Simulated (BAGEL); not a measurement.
**CuNH3Br (SMILES [NH3]->[Cu][Br]): levels of theory compared**

Aim: a comparison of 6 runs (HF/STO-3G, HF/3-21G, HF/6-31G*, HF/def2-SVP, B3LYP/6-31G*, B3LYP/def2-SVP) of CuNH3Br. 

The calculation is run with BAGEL 1.2.2.

14 further runs of the same task are left out: 12 that didn't finish, 2 set aside as unsound or not needed.

## (1) The structure to begin with

The species is CuNH3Br (6 atoms), meant as a singlet with charge 0. SMILES: `[NH3]->[Cu][Br]`. Geometry: a GFN2-xTB relaxation, a rough one for these elements and not checked as a minimum.

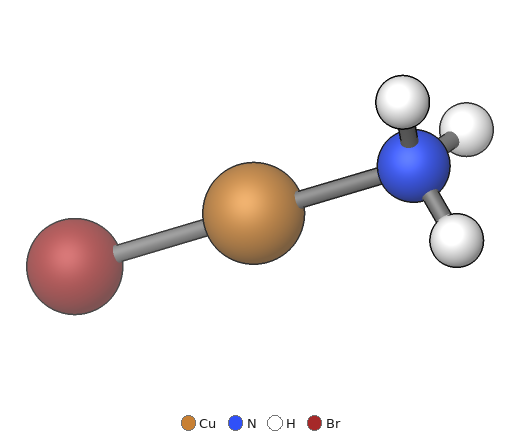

Viewed from a chosen angle; copper orange, nitrogen blue, hydrogen white, bromine red.

## (2) A single-point energy at HF/STO-3G (density fitting with qzvpp-jkfit) (run 1)

Contents of input.json:

```json
{ "bagel": [

{
  "title": "molecule",
  "basis": "sto-3g",
  "df_basis": "qzvpp-jkfit",
  "angstrom": true,
  "geometry": [
    { "atom": "Cu", "xyz": [      -0.013890,       0.007500,      -1.112990 ] },
    { "atom": "N", "xyz": [       0.001260,      -0.002500,       0.848580 ] },
    { "atom": "H", "xyz": [      -0.413880,       0.854350,       1.205200 ] },
    { "atom": "H", "xyz": [       0.959370,      -0.070720,       1.182090 ] },
    { "atom": "H", "xyz": [      -0.529060,      -0.797750,       1.195520 ] },
    { "atom": "Br", "xyz": [      -0.003810,       0.009120,      -3.318390 ] }
  ]
},

{
  "title": "hf"
},

{
  "title": "print",
  "file": "orbitals.molden",
  "orbitals": true
}

]}
```

Run with:

```sh
$ BAGEL_NUM_THREADS=1 BAGEL input.json > input.out
```

Standard output:

```text
* using 1 threads per process

  ===============================================================
  ===============================================================

  *** Geometry ***

  { "atom" : "Cu", "xyz" : [     -0.026248,      0.014173,     -2.103246 ] },
  { "atom" : "N", "xyz" : [      0.002381,     -0.004724,      1.603584 ] },
  { "atom" : "H", "xyz" : [     -0.782120,      1.614488,      2.277498 ] },
  { "atom" : "H", "xyz" : [      1.812947,     -0.133641,      2.233826 ] },
  { "atom" : "H", "xyz" : [     -0.999779,     -1.507529,      2.259205 ] },
  { "atom" : "Br", "xyz" : [     -0.007200,      0.017234,     -6.270848 ] },

  Number of auxiliary basis functions:      661

  Since a DF basis is specified, we compute 2- and 3-index integrals:
    o Being stored without compression. Storage requirement is 0.010 GB

  Number of basis functions:       44
  Number of electrons      :       74

    * METHOD: MOLECULE                             0.37

  *** RHF ***

  === Nuclear Repulsion ===
   371.7830724942

      * DIIS with orbital gradients will be used.

  === RHF iteration (sto-3g) ===
      0      -4216.01449559          0.03875850           0.08
      1      -4213.52776661          0.05610046           0.07
      2      -4218.78954542          0.02885151           0.07
      3      -4219.64559036          0.02759413           0.07
      4      -4219.34943094          0.03315704           0.07
      5      -4219.68189391          0.02821107           0.07
      6      -4220.34731806          0.00640385           0.07
      7      -4220.40970070          0.00211410           0.07
      8      -4220.41206733          0.00034717           0.07
      9      -4220.41221564          0.00012007           0.07
[... 25 lines of this table left out ...]
     35      -4220.41235245          0.00000002           0.07
     36      -4220.41235245          0.00000001           0.07
     37      -4220.41235245          0.00000001           0.07
     38      -4220.41235245          0.00000001           0.07
    * SCF iteration converged.

    * Permanent dipole moment:
           (   -0.042984,     0.021491,    -2.661201) a.u.

    * METHOD: HF                                   2.98

    * METHOD: PRINT                                0.01

  ===============================================================
```

Run time: 3.6 s. Hardware: 1 thread of Arm Neoverse V1, shared host; peak memory 0.1 GiB.

## (3) A single-point energy at HF/3-21G (density fitting with qzvpp-jkfit) (run 2)

Contents of input.json:

```json
{ "bagel" : [

{
  "title" : "molecule",
  "basis" : "3-21g.json",
  "df_basis" : "qzvpp-jkfit",
  "angstrom" : "true",
  "geometry" : [
    { "atom" : "Cu", "xyz" : [   -0.013890,    0.007500,   -1.112990 ] },
    { "atom" : "N", "xyz" : [    0.001260,   -0.002500,    0.848580 ] },
    { "atom" : "H", "xyz" : [   -0.413880,    0.854350,    1.205200 ] },
    { "atom" : "H", "xyz" : [    0.959370,   -0.070720,    1.182090 ] },
    { "atom" : "H", "xyz" : [   -0.529060,   -0.797750,    1.195520 ] },
    { "atom" : "Br", "xyz" : [   -0.003810,    0.009120,   -3.318390 ] }
  ]
},
{
  "title" : "hf"
},
{
  "title" : "print",
  "file" : "orbitals.molden",
  "orbitals" : "true"
}

]}
```

The basis set 3-21G is read from a file made from the Basis Set Exchange's data (not shown).

Run with:

```sh
$ BAGEL_NUM_THREADS=1 BAGEL input.json > input.out
```

Standard output:

```text
* using 1 threads per process

  ===============================================================
  ===============================================================

  *** Geometry ***

  { "atom" : "Cu", "xyz" : [     -0.026248,      0.014173,     -2.103246 ] },
  { "atom" : "N", "xyz" : [      0.002381,     -0.004724,      1.603584 ] },
  { "atom" : "H", "xyz" : [     -0.782120,      1.614488,      2.277498 ] },
  { "atom" : "H", "xyz" : [      1.812947,     -0.133641,      2.233826 ] },
  { "atom" : "H", "xyz" : [     -0.999779,     -1.507529,      2.259205 ] },
  { "atom" : "Br", "xyz" : [     -0.007200,      0.017234,     -6.270848 ] },

  Number of auxiliary basis functions:      661

  Since a DF basis is specified, we compute 2- and 3-index integrals:
    o Being stored without compression. Storage requirement is 0.022 GB

  Number of basis functions:       64
  Number of electrons      :       74

    * METHOD: MOLECULE                             0.40

  *** RHF ***

  === Nuclear Repulsion ===
   371.7830724942

      * DIIS with orbital gradients will be used.

  === RHF iteration (3-21g.json) ===
      0      -4246.39994012          0.03410696           0.12
      1      -4234.40699979          0.17638280           0.11
      2      -4246.69323589          0.00651093           0.11
      3      -4246.73669559          0.00356860           0.12
      4      -4246.74622601          0.00217860           0.11
      5      -4246.75332533          0.00094936           0.12
      6      -4246.75436849          0.00017847           0.12
      7      -4246.75439312          0.00003242           0.11
      8      -4246.75439443          0.00001846           0.11
      9      -4246.75439476          0.00000497           0.11
     10      -4246.75439479          0.00000188           0.11
     11      -4246.75439479          0.00000099           0.12
     12      -4246.75439479          0.00000072           0.12
     13      -4246.75439479          0.00000043           0.11
     14      -4246.75439479          0.00000021           0.11
     15      -4246.75439480          0.00000013           0.12
     16      -4246.75439480          0.00000004           0.12
     17      -4246.75439479          0.00000002           0.13
     18      -4246.75439480          0.00000000           0.11
    * SCF iteration converged.

    * Permanent dipole moment:
           (   -0.009420,     0.012516,    -3.937947) a.u.

    * METHOD: HF                                   2.50

    * METHOD: PRINT                                0.01

  ===============================================================
```

It took 3.3 s on 1 thread of Arm Neoverse V1, shared host; peak memory 0.13 GiB.

Runs 3 to 5 aren't shown in full; the table further down has their settings and results.

## (4) The energy at B3LYP/def2-SVP (density fitting with qzvpp-jkfit) (run 6)

Contents of job.json:

```json
{ "bagel": [

{
  "title": "molecule",
  "basis": "svp",
  "df_basis": "qzvpp-jkfit",
  "angstrom": "true",
  "geometry": [
    { "atom": "Cu", "xyz": [   -0.013890,    0.007500,   -1.112990 ] },
    { "atom": "N", "xyz": [    0.001260,   -0.002500,    0.848580 ] },
    { "atom": "H", "xyz": [   -0.413880,    0.854350,    1.205200 ] },
    { "atom": "H", "xyz": [    0.959370,   -0.070720,    1.182090 ] },
    { "atom": "H", "xyz": [   -0.529060,   -0.797750,    1.195520 ] },
    { "atom": "Br", "xyz": [   -0.003810,    0.009120,   -3.318390 ] }
  ]
},
{
  "title": "ks",
  "xc_func": "b3lyp"
},
{
  "title": "print",
  "file": "orbitals.molden",
  "orbitals": "true"
}

]}
```

Run with:

```sh
$ BAGEL_NUM_THREADS=1 BAGEL job.json > job.out
```

Standard output:

```text
* using 1 threads per process

  ===============================================================
  ===============================================================

  *** Geometry ***

  { "atom" : "Cu", "xyz" : [     -0.026248,      0.014173,     -2.103246 ] },
  { "atom" : "N", "xyz" : [      0.002381,     -0.004724,      1.603584 ] },
  { "atom" : "H", "xyz" : [     -0.782120,      1.614488,      2.277498 ] },
  { "atom" : "H", "xyz" : [      1.812947,     -0.133641,      2.233826 ] },
  { "atom" : "H", "xyz" : [     -0.999779,     -1.507529,      2.259205 ] },
  { "atom" : "Br", "xyz" : [     -0.007200,      0.017234,     -6.270848 ] },

  Number of auxiliary basis functions:      661

  Since a DF basis is specified, we compute 2- and 3-index integrals:
    o Being stored without compression. Storage requirement is 0.045 GB

  Number of basis functions:       92
  Number of electrons      :       74

    * METHOD: MOLECULE                             0.47

  *** Kohn-Sham DFT ***

    * Removing 9778 points whose weight is below 1.00e-10
    * Grid points: 79658

  === Nuclear Repulsion ===
   371.7830724942

       - DIIS with orbital gradients will be used.

  === KS iteration (b3lyp / svp) ===
      0      -4160.42698293          0.10344810           0.47
      1      -3562.54136964          0.34833063           0.44
      2      -4119.02245361          0.13293212           0.43
      3      -4050.47994804          0.28207233           0.43
      4      -4091.61034206          0.20158558           0.44
      5      -4251.08357261          0.11376461           0.43
      6      -4269.45660807          0.04786956           0.43
      7      -4265.04039548          0.05321364           0.43
      8      -4260.45291023          0.10442239           0.44
      9      -4270.47671199          0.01871996           0.44
     10      -4270.75463109          0.00994461           0.43
     11      -4270.80810857          0.00232068           0.43
     12      -4270.81045052          0.00105416           0.43
     13      -4270.81171513          0.00024452           0.43
     14      -4270.81177905          0.00005996           0.43
     15      -4270.81178143          0.00002350           0.43
     16      -4270.81178170          0.00000551           0.43
     17      -4270.81178171          0.00000240           0.43
     18      -4270.81178171          0.00000362           0.42
     19      -4270.81178172          0.00000029           0.43
     20      -4270.81178172          0.00000006           0.43
     21      -4270.81178172          0.00000002           0.43
     22      -4270.81178172          0.00000001           0.43
     23      -4270.81178172          0.00000000           0.43
    * SCF iteration converged.

    * Permanent dipole moment:
           (   -0.006379,     0.010488,    -3.530236) a.u.

    * METHOD: KS                                  10.76

    * METHOD: PRINT                                0.02

  ===============================================================
```

Run time: 11 s. Hardware: 1 thread of Arm Neoverse V1, shared host; peak memory 0.42 GiB.

## (5) Overview of the runs

| run | level | energy (Eh) | dipole moment (D) | HOMO energy (eV) | LUMO energy (eV) | wall time |
| --- | --- | --- | --- | --- | --- | --- |
| 1 | HF/STO-3G (density fitting with qzvpp-jkfit) | -4220.412352 | 6.77 | -2.83 | 5.01 | 3.6 s |
| 2 | HF/3-21G (density fitting with qzvpp-jkfit) | -4246.754395 | 10.01 | -7.81 | 1.99 | 3.3 s |
| 3 | HF/6-31G* (density fitting with qzvpp-jkfit, spherical functions) | -4267.016080 | 10.02 | -9.11 | 2.15 | 3.9 s |
| 4 | HF/def2-SVP (density fitting with qzvpp-jkfit) | -4267.054346 | 9.96 | -8.81 | 1.61 | 3.9 s |
| 5 | B3LYP/6-31G* (density fitting with qzvpp-jkfit, spherical functions) | -4270.769835 | 8.75 | -5.40 | -0.71 | 11 s |
| 6 | B3LYP/def2-SVP (density fitting with qzvpp-jkfit) | -4270.811782 | 8.97 | -5.62 | -0.88 | 11 s |

## (6) What came out

| quantity | value |
| --- | --- |
| run 6: total energy | -4270.81178 Eh |
| run 6: dipole moment | 8.97 D |
| run 6: HOMO energy | -5.62 eV |
| run 6: LUMO energy | -0.88 eV |
| run 6: HOMO–LUMO gap | 4.74 eV |

**Reading.** The dipole moment (its size) runs from 6.77 D (HF/STO-3G) to 10.02 D (HF/6-31G*). The HOMO–LUMO gap runs from 4.69 eV (B3LYP/6-31G*) to 11.26 eV (HF/6-31G*). Exact exchange widens orbital gaps. In run 1 the basis is minimal, so the values are rough. All runs together took 37 s, the longest 11 s.
